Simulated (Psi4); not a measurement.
# Run report: PH$_{2}$, geometry relaxation (part 1 of 3)

The run: geometry relaxation of PH$_{2}$, multiplicity 2, SMILES [PH2]. Method and program: M06-L/def2-TZVPD, UKS (Psi4 1.11).

The geometry comes from this level: PBE0-D4/def2-TZVP.

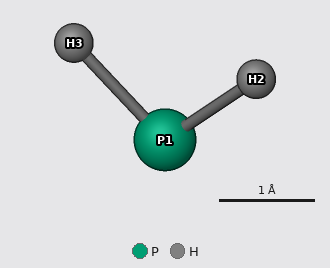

The structure as given in the input (ball-and-stick view, seen at a tilt; atoms are numbered from 1 in the order of the input). Bond lengths as drawn: H–P 1.42 Å.

### Input file (job.in)
```
memory 1600 MB

molecule m {
  0 2
  P      0.525730    -0.309370     0.258210
  H      0.114640     1.051490     0.176750
  H     -0.640370    -0.742120    -0.434970
  symmetry c1
}

set reference uks
set puream true
set scf_type pk
set dft_radial_points 99
set dft_spherical_points 590
set g_convergence gau_tight
set geom_maxiter 50
set maxiter 100

result, w = optimize("m06-l/def2-TZVPD", return_wfn=True)
```

Run on 1 thread of Intel Xeon @ 2.70GHz, 189 GiB of memory available, shared host.

Launch command:
```bash
psi4 -n 1 job.in job.out
```

### The program's output
```
Psi4 1.11 release

gradient() will perform analytic gradient computation.

   => Loading Basis Set <=

    Name: DEF2-TZVPD
    Role: ORBITAL
    Keyword: BASIS

         ---------------------------------------------------------
                                   SCF
                              UKS Reference
                        1 Threads,   1525 MiB Core
         ---------------------------------------------------------

  ==> Geometry <==

    Molecular point group: c1
    Full point group: Cs

    Geometry (in Angstrom), charge = 0, multiplicity = 2:

       Center              X                  Y                   Z               Mass
    ------------   -----------------  -----------------  -----------------  -----------------
         P            0.053614617855    -0.028479080035    -0.000000000000    30.973761998420
         H           -0.345407113057     1.338397767951    -0.000000000000     1.007825032230
         H           -1.302345582071    -0.463142422308     0.000000000000     1.007825032230

  Running in c1 symmetry.

  Rotational constants: A =      9.02270  B =      8.03923  C =      4.25131 [cm^-1]
  Rotational constants: A = 270493.81723  B = 241010.12787  C = 127451.11763 [MHz]
  Nuclear repulsion =   11.408385682516982

  Charge       = 0
  Multiplicity = 2
  Electrons    = 17
  Nalpha       = 9
  Nbeta        = 8

  ==> Algorithm <==

  SCF Algorithm Type is PK.
  DIIS enabled.
  MOM disabled.
  Fractional occupation disabled.
  Guess Type is SAD.
  Energy threshold   = 1.00e-08
  Density threshold  = 1.00e-08
  Integral threshold = 1.00e-12

  ==> Primary Basis <==

  Basis Set: DEF2-TZVPD
    Blend: DEF2-TZVPD
    Number of shells: 25
    Number of basis functions: 61
    Number of Cartesian functions: 67
    Spherical Harmonics?: true
    Max angular momentum: 3

  ==> DFT Potential <==

   => LibXC <=

    Version 7.1.2

   => Composite Functional: M06-L <=

    M06-L Meta-GGA XC Functional

    Deriv               =              1
    GGA                 =           TRUE
    Meta                =           TRUE

    Exchange Hybrid     =          FALSE
    MP2 Hybrid          =          FALSE

   => Exchange Functionals <=

    1.0000   XC_MGGA_X_M06_L

   => Correlation Functionals <=

    1.0000   XC_MGGA_C_M06_L

   => LibXC Density Thresholds  <==

    XC_MGGA_C_M06_L:  1.00E-12
    XC_MGGA_X_M06_L:  1.00E-15

   => Molecular Quadrature <=

    Radial Scheme          =       TREUTLER
    Pruning Scheme         =           NONE
    Nuclear Scheme         =       TREUTLER

    Blocking Scheme        =         OCTREE
    BS radius alpha        =              1
    Pruning alpha          =              1
    Radial Points          =             99
    Spherical Points       =            590
    Total Points           =         169771
    Total Blocks           =           1320
    Max Points             =            256
    Max Functions          =             61
    Weights Tolerance      =       1.00E-15

  ==> Integral Setup <==

  Using in-core PK algorithm.
   Calculation information:
      Number of atoms:                   3
      Number of AO shells:              25
      Number of primitives:             43
      Number of atomic orbitals:        67
      Number of basis functions:        61

      Integral cutoff                 1.00e-12
      Number of threads:                 1

  Performing in-core PK
  Using 3577772 doubles for integral storage.
  We computed 52975 shell quartets total.
  Whereas there are 52975 unique shell quartets.

  ==> DiskJK: Disk-Based J/K Matrices <==

    J tasked:                  Yes
    K tasked:                   No
    wK tasked:                  No
    Memory [MiB]:              433
    Schwarz Cutoff:          1E-12

  Cached 100.0% of DFT collocation blocks in 0.695 [GiB].

  Minimum eigenvalue in the overlap matrix is 1.3383787740E-03.
  Reciprocal condition number of the overlap matrix is 2.4743376370E-04.
    Using symmetric orthogonalization.

  ==> Pre-Iterations <==

  SCF Guess: Superposition of Atomic Densities via on-the-fly atomic UHF (no occupation information).

   -------------------------
    Irrep   Nso     Nmo
   -------------------------
     A         61      61
   -------------------------
    Total      61      61
   -------------------------

  ==> Iterations <==

                        Total Energy        Delta E     RMS |[F,P]|

   @UKS iter SAD:  -342.19594184779237   -3.42196e+02   0.00000e+00
   @UKS iter   1:  -342.46917749110105   -2.73236e-01   5.78070e-03 DIIS/ADIIS
   @UKS iter   2:  -342.48927519669655   -2.00977e-02   3.88767e-03 DIIS/ADIIS
   @UKS iter   3:  -342.50773145111054   -1.84563e-02   4.36441e-04 DIIS/ADIIS
   @UKS iter   4:  -342.50816049057192   -4.29039e-04   1.79692e-04 DIIS/ADIIS
   @UKS iter   5:  -342.50824683129525   -8.63407e-05   3.14813e-05 DIIS
   @UKS iter   6:  -342.50824925273332   -2.42144e-06   5.57691e-06 DIIS
   @UKS iter   7:  -342.50824933411718   -8.13839e-08   1.00816e-06 DIIS
   @UKS iter   8:  -342.50824933813203   -4.01485e-09   2.17514e-07 DIIS
   @UKS iter   9:  -342.50824933840573   -2.73701e-10   4.75512e-08 DIIS
   @UKS iter  10:  -342.50824933841795   -1.22213e-11   7.76850e-09 DIIS
  Energy and wave function converged.

  ==> Post-Iterations <==

   Electrons on quadrature grid:
      Nalpha   =    9.0000000477 ; deviation = 4.767e-08
      Nbeta    =    8.0000000516 ; deviation = 5.159e-08
      Ntotal   =   17.0000000993 ; deviation = 9.926e-08

   @Spin Contamination Metric:   6.908796656E-03
   @S^2 Expected:                7.500000000E-01
   @S^2 Observed:                7.569087967E-01
   @S   Expected:                5.000000000E-01
   @S   Observed:                5.000000000E-01

    Orbital Energies [Eh]
    ---------------------

    Alpha Occupied:

       1A    -76.763579     2A     -6.518477     3A     -4.633812
       4A     -4.628426     5A     -4.624720     6A     -0.603455
       7A     -0.362018     8A     -0.287557     9A     -0.223295

    Alpha Virtual:

      10A      0.002565    11A      0.017404    12A      0.072807
      13A      0.112802    14A      0.114913    15A      0.117568
      16A      0.125898    17A      0.150525    18A      0.195047
      19A      0.195881    20A      0.213738    21A      0.267097
      22A      0.276072    23A      0.281504    24A      0.334241
      25A      0.370915    26A      0.383944    27A      0.387896
      28A      0.401337    29A      0.406356    30A      0.421977
      31A      0.516163    32A      0.582776    33A      0.684545
      34A      0.791736    35A      1.267991    36A      1.271465
      37A      1.282074    38A      1.312388    39A      1.335369
      40A      1.337407    41A      1.348040    42A      1.354006
      43A      1.355605    44A      1.362418    45A      1.493622
      46A      1.505931    47A      1.534436    48A      1.745658
      49A      1.793702    50A      1.937707    51A      2.053582
      52A      2.102268    53A      2.250149    54A      2.633969
      55A      2.858948    56A      2.874394    57A      2.946138
      58A      7.275627    59A      7.417206    60A      7.422382
      61A     14.174025

    Beta Occupied:

       1A    -76.758081     2A     -6.515566     3A     -4.625210
       4A     -4.622760     5A     -4.621765     6A     -0.567240
       7A     -0.352526     8A     -0.270037

    Beta Virtual:

       9A     -0.146662    10A      0.005451    11A      0.021283
      12A      0.076285    13A      0.109371    14A      0.116603
      15A      0.117526    16A      0.123127    17A      0.152049
      18A      0.193664    19A      0.199530    20A      0.219888
      21A      0.265688    22A      0.271708    23A      0.276505
      24A      0.306301    25A      0.377523    26A      0.394793
      27A      0.406439    28A      0.418500    29A      0.426003
      30A      0.428505    31A      0.515332    32A      0.586855
      33A      0.680003    34A      0.787508    35A      1.268172
      36A      1.284476    37A      1.317962    38A      1.326045
      39A      1.349474    40A      1.354228    41A      1.360996
      42A      1.361435    43A      1.368636    44A      1.392093
      45A      1.534521    46A      1.549001    47A      1.563792
      48A      1.736743    49A      1.794585    50A      1.926844
      51A      2.052108    52A      2.106955    53A      2.230256
      54A      2.578217    55A      2.799407    56A      2.854258
      57A      2.920105    58A      7.299064    59A      7.417971
      60A      7.426412    61A     14.184637

    Final Occupation by Irrep:
              A
    DOCC [     8 ]
    SOCC [     1 ]
    NA   [     9 ]
    NB   [     8 ]

  @UKS Final Energy:  -342.50824933841795

   => Energetics <=

    Nuclear Repulsion Energy =             11.4083856825169825
    One-Electron Energy =                -495.7363108305424362
    Two-Electron Energy =                 165.7713154851268200
    DFT Exchange-Correlation Energy =     -23.9516396755193597
    Empirical Dispersion Energy =           0.0000000000000000
    VV10 Nonlocal Energy =                  0.0000000000000000
    Total Energy =                       -342.5082493384179543

  UHF NO Occupations:
  HONO-2 :    7  A 1.9992463
  HONO-1 :    8  A 1.9978455
  HONO-0 :    9  A 1.0000000
  LUNO+0 :   10  A 0.0021545
  LUNO+1 :   11  A 0.0007537
  LUNO+2 :   12  A 0.0005449
  LUNO+3 :   13  A 0.0000027

Computation Completed

Properties will be evaluated at   0.000000,   0.000000,   0.000000 [a0]

Properties computed using the SCF density matrix

 Multipole Moments:

 ------------------------------------------------------------------------------------
     Multipole            Electronic (a.u.)      Nuclear  (a.u.)        Total (a.u.)
 ------------------------------------------------------------------------------------

 L = 1.  Multiply by 2.5417464519 to convert [e a0] to [Debye]
 Dipole X            :          1.4012578           -1.5940472           -0.1927893
 Dipole Y            :         -0.7443230            0.8467280            0.1024049
 Dipole Z            :         -0.0000000            0.0000000           -0.0000000
 Magnitude           :                                                    0.2182991

 ------------------------------------------------------------------------------------

	total time  =         15 seconds =       0.25 minutes

         ------------------------------------------------------------
                                   SCF GRAD
         ------------------------------------------------------------

  ==> Geometry <==

    Molecular point group: c1
    Full point group: Cs

    Geometry (in Angstrom), charge = 0, multiplicity = 2:

       Center              X                  Y                   Z               Mass
    ------------   -----------------  -----------------  -----------------  -----------------
         P            0.053614617855    -0.028479080035    -0.000000000000    30.973761998420
         H           -0.345407113057     1.338397767951    -0.000000000000     1.007825032230
         H           -1.302345582071    -0.463142422308     0.000000000000     1.007825032230

  Nuclear repulsion =   11.408385682516982

  ==> Basis Set <==

  Basis Set: DEF2-TZVPD
    Blend: DEF2-TZVPD
    Number of shells: 25
    Number of basis functions: 61
    Number of Cartesian functions: 67
    Spherical Harmonics?: true
    Max angular momentum: 3

  ==> DirectJKGrad: Integral-Direct SCF Gradients <==

    Gradient:                    1
    J tasked:                  Yes
    K tasked:                   No
    wK tasked:                  No
    Integrals threads:           1
    Schwarz Cutoff:          1E-12

   => Molecular Quadrature <=

    Radial Scheme          =       TREUTLER
    Pruning Scheme         =           NONE
    Nuclear Scheme         =       TREUTLER

    Blocking Scheme        =         OCTREE
    BS radius alpha        =              1
    Pruning alpha          =              1
    Radial Points          =             99
    Spherical Points       =            590
    Total Points           =         169771
    Total Blocks           =           1320
    Max Points             =            256
    Max Functions          =             61
    Weights Tolerance      =       1.00E-15

  -Total Gradient:
     Atom            X                  Y                   Z
    ------   -----------------  -----------------  -----------------
       1        0.002898219705    -0.001540665962     0.000000000000
       2       -0.000428544581     0.002680649422    -0.000000000000
       3       -0.002459652103    -0.001145290870     0.000000000000

	total time  =          3 seconds =       0.05 minutes

    			-----------------------------------------

    			 OPTKING 3.0: for geometry optimizations

    			        with contributions from

    			-----------------------------------------

	                            ===> Fragment 1 <==

	 Z (Atomic Numbers)          Masses                          Geom
	      15.000000            30.973762          0.10131694 -0.05381766 -0.00000000
	       1.000000             1.007825         -0.65272485  2.52920523 -0.00000000
	       1.000000             1.007825         -2.46107647 -0.87521234  0.00000000

	 - Coordinate -           - BOHR/RAD -       - ANG/DEG -
	 R(1,2)           =         2.690834           1.423928
	 R(1,3)           =         2.690827           1.423924
	 B(2,1,3)         =         1.596975          91.499949

	        --- Internal Coordinate Step in ANG or DEG, aJ/ANG or AJ/DEG ---
	-------------------------------------------------------------------------------
	           Coordinate      Previous         Force          Change          New
	           ----------      --------        ------          ------        ------
	               R(1,2)       1.42393       -0.02221       -0.00689       1.41704
	               R(1,3)       1.42392       -0.02220       -0.00688       1.41704
	             B(2,1,3)      91.49995       -0.00007       -0.32467      91.17528
	-------------------------------------------------------------------------------

	                                 ==> Convergence Check <==

	Measures of convergence in internal coordinates in au.

	Criteria marked as inactive (o), active & met (*), and active & unmet ( ).

	----------------------------------------------------------------------------------------------~
	   Step    Total Energy     Delta E     Max Force     RMS Force      Max Disp      RMS Disp   ~
	----------------------------------------------------------------------------------------------~
	  Convergence Criteria              o    1.50e-05 *    1.00e-05 *    6.00e-05 *    4.00e-05 *~
	----------------------------------------------------------------------------------------------~
	     1    -342.50824934   -3.43e+02 o    2.70e-03      2.26e-03      1.30e-02      1.11e-02    ~
	----------------------------------------------------------------------------------------------

Next Geometry in Ang
	Fragment 1 (Ang)

	    P   0.0524768205  -0.0278731745  -0.0000000000
	    H  -0.3484678383   1.3312602536  -0.0000000000
	    H  -1.2981470595  -0.4566108134   0.0000000000

    Structure for next step:
    Molecular point group: c1
    Full point group: Cs

    Geometry (in Angstrom), charge = 0, multiplicity = 2:

    P            0.053510338879    -0.028423548880    -0.000000000000
    H           -0.347434319831     1.330709879266    -0.000000000000
    H           -1.297113541039    -0.457161187775     0.000000000000

gradient() will perform analytic gradient computation.

  ==> Geometry <==

    Molecular point group: c1
    Full point group: Cs

    Geometry (in Angstrom), charge = 0, multiplicity = 2:

       Center              X                  Y                   Z               Mass
    ------------   -----------------  -----------------  -----------------  -----------------
         P            0.053510338879    -0.028423548880    -0.000000000000    30.973761998420
         H           -0.347434319831     1.330709879266    -0.000000000000     1.007825032230
         H           -1.297113541039    -0.457161187775     0.000000000000     1.007825032230

  Running in c1 symmetry.

  Rotational constants: A =      9.05792  B =      8.16262  C =      4.29350 [cm^-1]
  Rotational constants: A = 271549.69038  B = 244709.32053  C = 128715.89419 [MHz]
  Nuclear repulsion =   11.464552146712716

  Charge       = 0
  Multiplicity = 2
  Electrons    = 17
  Nalpha       = 9
  Nbeta        = 8

  ==> Algorithm <==

  SCF Algorithm Type is PK.
  DIIS enabled.
  MOM disabled.
  Fractional occupation disabled.
  Guess Type is READ.
  Energy threshold   = 1.00e-08
  Density threshold  = 1.00e-08
  Integral threshold = 1.00e-12

   => Molecular Quadrature <=

    Radial Scheme          =       TREUTLER
    Pruning Scheme         =           NONE
    Nuclear Scheme         =       TREUTLER

    Blocking Scheme        =         OCTREE
    BS radius alpha        =              1
    Pruning alpha          =              1
    Radial Points          =             99
    Spherical Points       =            590
    Total Points           =         169757
    Total Blocks           =           1319
    Max Points             =            256
    Max Functions          =             61
    Weights Tolerance      =       1.00E-15

   => Loading Basis Set <=

    Name: DEF2-TZVPD
    Role: ORBITAL
    Keyword: BASIS

  Reading orbitals from file scr/job.m.45769.180.npy, no projection.

  ==> DiskJK: Disk-Based J/K Matrices <==

    J tasked:                  Yes
    K tasked:                   No
    wK tasked:                  No
    Memory [MiB]:              432
    Schwarz Cutoff:          1E-12

  Cached 100.0% of DFT collocation blocks in 0.695 [GiB].

  Minimum eigenvalue in the overlap matrix is 1.3232991251E-03.
  Reciprocal condition number of the overlap matrix is 2.4403927194E-04.
    Using symmetric orthogonalization.

  ==> Pre-Iterations <==

  SCF Guess: Orbitals guess was supplied from a previous computation.
```

Time and hardware: the Psi4 run behind this (3 atoms in its input) took 49 s (wall time) on one thread of Intel Xeon at 2.7 GHz. The machine was shared, so the time is rough.
